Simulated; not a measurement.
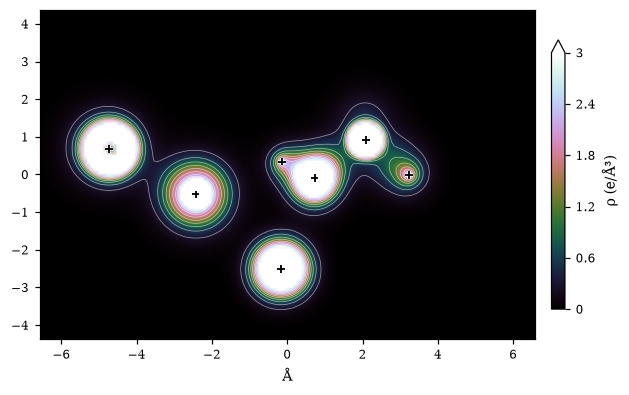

The electron density on a plane through atoms (crosses mark nuclei in the plane).

All numbers below come from isolated molecule in a Gaussian basis; Kohn-Sham density functional theory, functional PBE0.

Candidates:
A. ClGeH2ISi
B. C2H5Al2 (doublet)
C. ClH4InKOSi (charge +1)

Which candidate gave the map?

Answer. Candidate C: ClH4InKOSi on the plane of atoms K3, H8 and O4, which holds Cl, In, K, O, Si and H. Si–O (1.70 Å): ρ is about 1 e/Å³ halfway. K–O (2.58 Å): ρ at the midpoint is about 0.15 e/Å³.

Cost: 3 timed runs behind this (inputs of 6 to 9 atoms) needed 9.6 to 15 s of wall time each, on 2 threads of Arm Neoverse V2. The hosts were shared with other jobs. The program was a development build.
